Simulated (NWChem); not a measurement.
## Run report: ZnHF, geometry relaxation (part 1 of 2)

- system: ZnHF, SMILES [F][ZnH]
- method: TPSSh/pcseg-1, RKS, dispersion D3(BJ) (NWChem 7.3.0)

The atoms were displaced at random from an optimised geometry.

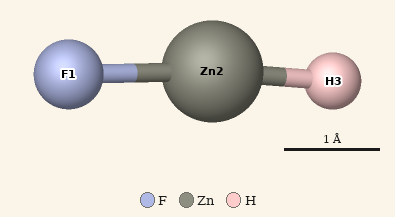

The structure as given in the input (ball-and-stick view, seen at a tilt; atoms are numbered from 1 in the order of the input). Sticks mark near contacts. Bond lengths as drawn: F–Zn 1.69 Å and H–Zn 1.41 Å.

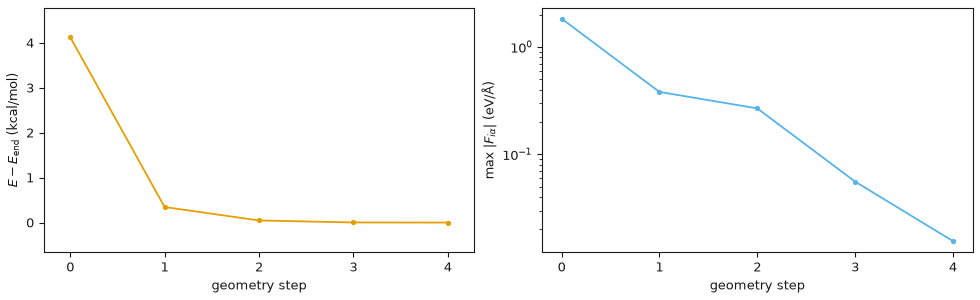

Progress of the relaxation, step by step (steps are counted from 0).

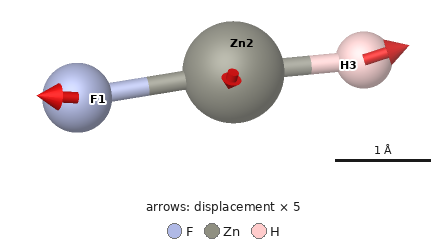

The starting structure with the displacements as red arrows, magnified 5 times (ball-and-stick view, seen at a tilt). The two geometries are laid on each other by the best rigid fit. After 4 geometry steps the energy has fallen by 4.13 kcal/mol. Largest force component: 1.8 eV/Å at the start, 0.016 eV/Å at the end. H3 moves most after the best rigid fit: 0.10 Å. By element the largest moves are H 0.10 Å, F 0.09 Å, Zn 0.05 Å. Distances before and after: Zn2–H3 1.412 → 1.518 Å, F1–Zn2 1.686 → 1.763 Å. Among the angles that change: F1–Zn2–H3 174.8° → 180.0°. (Atoms are counted from 1 in the order of the input.)

The input that produced these results follows, with the program's output.

Input
```
echo
START m1
TITLE "FHZn TPSSh"
memory stack 880 mb heap 220 mb global 1100 mb

GEOMETRY units angstrom noautosym
  F    -1.283617    0.736802   -0.599943
  Zn    0.099181   -0.022625   -0.005261
  H     1.180571   -0.728707    0.566047
END

BASIS spherical bse
  * library pcseg-1
END

BASIS "cd basis" spherical
  * library "weigend coulomb fitting"
END

DFT
  xc xctpssh
  mult 1
  disp vdw 4
  grid coarse
  maxiter 100
  print low
END

DRIVER
  loose
  maxiter 30
END

TASK dft optimize
```

Command:
```bash
nwchem m1.nw > m1.out
```

Log
```
============================== echo of input deck ==============================
echo
START m1
TITLE "FHZn TPSSh"
memory stack 880 mb heap 220 mb global 1100 mb

GEOMETRY units angstrom noautosym
  F    -1.283617    0.736802   -0.599943
  Zn    0.099181   -0.022625   -0.005261
  H     1.180571   -0.728707    0.566047
END

BASIS spherical bse
  * library pcseg-1
END

BASIS "cd basis" spherical
  * library "weigend coulomb fitting"
END

DFT
  xc xctpssh
  mult 1
  disp vdw 4
  grid coarse
  maxiter 100
  print low
END

DRIVER
  loose
  maxiter 30
END

TASK dft optimize
================================================================================

             Northwest Computational Chemistry Package (NWChem) 7.3.0
             --------------------------------------------------------

           Job information
           ---------------

    nwchem branch   = 7.3.0
    use scalapack   = T
    input           = m1.nw
    prefix          = m1.
    data base       = ./m1.db
    status          = startup
    nproc           =        1

           Memory information
           ------------------

    heap     =     28835840 doubles =      220.0 Mbytes
    stack    =    115343357 doubles =      880.0 Mbytes
    global   =    144179200 doubles =     1100.0 Mbytes (distinct from heap & stack)
    total    =    288358397 doubles =     2200.0 Mbytes
    verify   = yes
    hardfail = no

           Directory information
           ---------------------

  0 permanent = .
  0 scratch   = .

                                NWChem Input Module
                                -------------------

                                    FHZn TPSSh
                                    ----------

 Scaling coordinates for geometry "geometry" by  1.889725989
 (inverse scale =  0.529177249)

          ------
          auto-z
          ------
  autoz: insufficient variables                     2                    3
     1 autoz failed with cvr_scaling = 1.2 changing to 1.3
  autoz: insufficient variables                     2                    3
     2 autoz failed with cvr_scaling = 1.3 changing to 1.4
  autoz: insufficient variables                     2                    3
     3 autoz failed with cvr_scaling = 1.4 changing to 1.5
  autoz: insufficient variables                     2                    3
     4 autoz failed with cvr_scaling = 1.5 changing to 1.6
  autoz: insufficient variables                     2                    3
     5 autoz failed with cvr_scaling = 1.6 changing to 1.7
  autoz: insufficient variables                     2                    3

 AUTOZ failed to generate good internal coordinates.
 Cartesian coordinates will be used in optimizations.

                             Geometry "geometry" -> ""
                             -------------------------

 Output coordinates in angstroms (scale by  1.889725989 to convert to a.u.)

  No.       Tag          Charge          X              Y              Z
 ---- ---------------- ---------- -------------- -------------- --------------
    1 F                    9.0000    -1.09870320     0.60620798    -0.47516125
    2 Zn                  30.0000     0.28409480    -0.15321903     0.11952075
    3 H                    1.0000     1.36548480    -0.85930103     0.69082875

      Atomic Mass
      -----------

      F                 18.998400
      Zn                63.929100
      H                  1.007825

 Effective nuclear repulsion energy (a.u.)      97.5252282373

            Nuclear Dipole moment (a.u.)
            ----------------------------
        X                 Y               Z
 ---------------- ---------------- ----------------
    -0.0000000000     0.0000000000     0.0000000000

            XYZ format geometry
            -------------------
     3
 geometry
 F                    -1.09870320     0.60620798    -0.47516125
 Zn                    0.28409480    -0.15321903     0.11952075
 H                     1.36548480    -0.85930103     0.69082875

 ==============================================================================
                                internuclear distances
 ------------------------------------------------------------------------------
       center one      |      center two      | atomic units |  angstroms
 ------------------------------------------------------------------------------
    2 Zn               |   1 F                |     3.18603  |     1.68597
    3 H                |   2 Zn               |     2.66870  |     1.41221
 ------------------------------------------------------------------------------
                         number of included internuclear distances:          2
 ==============================================================================

 ==============================================================================
                                 internuclear angles
 ------------------------------------------------------------------------------
        center 1       |       center 2       |       center 3       |  degrees
 ------------------------------------------------------------------------------
    1 F                |   2 Zn               |   3 H                |   174.84
 ------------------------------------------------------------------------------
                            number of included internuclear angles:          1
 ==============================================================================

 Summary of "ao basis" -> "" (spherical)
 ------------------------------------------------------------------------------
       Tag                 Description            Shells   Functions and Types
 ---------------- ------------------------------  ------  ---------------------
 *                          pcseg-1                   on all atoms

 Summary of "cd basis" -> "" (spherical)
 ------------------------------------------------------------------------------
       Tag                 Description            Shells   Functions and Types
 ---------------- ------------------------------  ------  ---------------------
 *                  weigend coulomb fitting           on all atoms

                           NWChem Geometry Optimization
                           ----------------------------

                                    FHZn TPSSh

 maximum gradient threshold         (gmax) =   0.004500
 rms gradient threshold             (grms) =   0.003000
 maximum cartesian step threshold   (xmax) =   0.018000
 rms cartesian step threshold       (xrms) =   0.012000
 fixed trust radius                (trust) =   0.300000
 maximum step size to saddle      (sadstp) =   0.100000
 energy precision                  (eprec) =   5.0D-06
 maximum number of steps          (nptopt) =   30
 initial hessian option           (inhess) =    0
 line search option               (linopt) =    1
 hessian update option            (modupd) =    1
 saddle point option              (modsad) =    0
 initial eigen-mode to follow     (moddir) =    0
 initial variable to follow       (vardir) =    0
 follow first negative mode     (firstneg) =    T
 apply conjugacy                    (opcg) =    F
 source of zmatrix                         =

          -------------------
          Energy Minimization
          -------------------

 Using diagonal initial Hessian

          --------
          Step   0
          --------

                         Geometry "geometry" -> "geometry"
                         ---------------------------------

 Output coordinates in angstroms (scale by  1.889725989 to convert to a.u.)

  No.       Tag          Charge          X              Y              Z
 ---- ---------------- ---------- -------------- -------------- --------------
    1 F                    9.0000    -1.09870320     0.60620798    -0.47516125
    2 Zn                  30.0000     0.28409480    -0.15321903     0.11952075
    3 H                    1.0000     1.36548480    -0.85930103     0.69082875

      Atomic Mass
      -----------

      F                 18.998400
      Zn                63.929100
      H                  1.007825

 Effective nuclear repulsion energy (a.u.)      97.5252282373

            Nuclear Dipole moment (a.u.)
            ----------------------------
        X                 Y               Z
 ---------------- ---------------- ----------------
    -0.0000000000     0.0000000000     0.0000000000

                                 NWChem DFT Module
                                 -----------------

                                    FHZn TPSSh

                      Basis "ao basis" -> "ao basis" (spherical)
                      -----
  [basis functions not shown]

 Summary of "ao basis" -> "ao basis" (spherical)
 ------------------------------------------------------------------------------
       Tag                 Description            Shells   Functions and Types
 ---------------- ------------------------------  ------  ---------------------
 F                          pcseg-1                  6       14   3s2p1d
 Zn                         pcseg-1                 11       31   5s3p2d1f
 H                          pcseg-1                  3        5   2s1p

                      Basis "cd basis" -> "cd basis" (spherical)
                      -----
  [basis functions not shown]

 Summary of "cd basis" -> "cd basis" (spherical)
 ------------------------------------------------------------------------------
       Tag                 Description            Shells   Functions and Types
 ---------------- ------------------------------  ------  ---------------------
 F                  weigend coulomb fitting         15       49   6s4p3d1f1g
 Zn                 weigend coulomb fitting         23       89   8s5p5d2f3g
 H                  weigend coulomb fitting          5       11   3s1p1d

  Caching 1-el integrals
   Time after variat. SCF:      0.7
   Time prior to 1st pass:      0.8

           Memory utilization after 1st SCF pass:
           Heap Space remaining (MW):        0.00                 515
          Stack Space remaining (MW):      115.07           115068796

   convergence    iter        energy       DeltaE   RMS-Dens  Diis-err    time
 ---------------- ----- ----------------- --------- --------- ---------  ------
 d= 0,ls=0.0,diis     1  -1879.5337159938 -1.98D+03  3.21D-02  6.55D-01     1.4
 d= 0,ls=0.0,diis     2  -1879.2884349512  2.45D-01  1.92D-02  3.62D+00     2.1
 d= 0,ls=0.0,diis     3  -1879.6151734235 -3.27D-01  2.50D-03  1.93D-02     2.7
 d= 0,ls=0.0,diis     4  -1879.6152659326 -9.25D-05  1.30D-03  1.89D-02     3.4
 d= 0,ls=0.0,diis     5  -1879.6167154884 -1.45D-03  1.68D-04  1.62D-04     4.0
  Resetting Diis
 d= 0,ls=0.0,diis     6  -1879.6167316146 -1.61D-05  2.76D-05  4.33D-06     4.7
 d= 0,ls=0.0,diis     7  -1879.6167320429 -4.28D-07  6.70D-06  1.17D-07     5.3

         Total DFT energy =    -1879.616732042862
      One electron energy =    -2816.822664202574
           Coulomb energy =      921.694145276207
    Exchange-Corr. energy =      -82.012557995102
 Nuclear repulsion energy =       97.525228237289

    Dispersion correction =       -0.000883358681

 Numeric. integr. density =       39.999949491944

     Total iterative time =      4.6s

  int_init: cando_txs set to always be  F
  intd_init: cando_txs set to always be  F

                         DFT ENERGY GRADIENTS

    atom               coordinates                        gradient
                 x          y          z           x          y          z
   1 F      -2.076248   1.145567  -0.897925    0.035634  -0.021412   0.017069
   2 Zn      0.536861  -0.289542   0.225861   -0.005364   0.003995  -0.003301
   3 H       2.580392  -1.623843   1.305477   -0.030270   0.017417  -0.013768

@ ---- ---------------- -------- -------- -------- -------- -------- --------
@    0   -1879.61673204  0.0D+00  0.03563  0.01968  0.00000  0.00000      7.2

                                 NWChem DFT Module
                                 -----------------

                                    FHZn TPSSh

  Caching 1-el integrals
   Time after variat. SCF:      7.3
   Time prior to 1st pass:      7.4

           Memory utilization after 1st SCF pass:
           Heap Space remaining (MW):        0.00                 515
          Stack Space remaining (MW):      115.07           115069244

   convergence    iter        energy       DeltaE   RMS-Dens  Diis-err    time
 ---------------- ----- ----------------- --------- --------- ---------  ------
 d= 0,ls=0.0,diis     1  -1879.6209974307 -1.97D+03  1.70D-03  1.76D-02     8.1
 d= 0,ls=0.0,diis     2  -1879.6215900544 -5.93D-04  1.09D-03  2.81D-03     8.8
 d= 0,ls=0.0,diis     3  -1879.6214196895  1.70D-04  6.46D-04  5.02D-03     9.4
 d= 0,ls=0.0,diis     4  -1879.6218126529 -3.93D-04  5.31D-05  1.14D-05    10.1
 d= 0,ls=0.0,diis     5  -1879.6218139468 -1.29D-06  1.30D-05  1.26D-06    10.8
 d= 0,ls=0.0,diis     6  -1879.6218140366 -8.99D-08  3.81D-06  1.64D-07    11.4

         Total DFT energy =    -1879.621814036603
      One electron energy =    -2811.717206929594
           Coulomb energy =      919.160156045732
    Exchange-Corr. energy =      -81.994440057234
 Nuclear repulsion energy =       94.930554721612

    Dispersion correction =       -0.000877817119

 Numeric. integr. density =       40.000080713070

     Total iterative time =      4.0s

 Line search:
     step= 1.00 grad=-7.2D-03 hess= 2.1D-03 energy=  -1879.621814 mode=downhill
 new step= 1.71                   predicted energy=  -1879.622875

          --------
          Step   1
          --------

                         Geometry "geometry" -> "geometry"
                         ---------------------------------

 Output coordinates in angstroms (scale by  1.889725989 to convert to a.u.)
```

The NWChem run behind this (3 atoms in its input) took 39 s (wall time) on one thread of AMD EPYC 7B13 (Zen 3). The host was shared, so the time is rough.
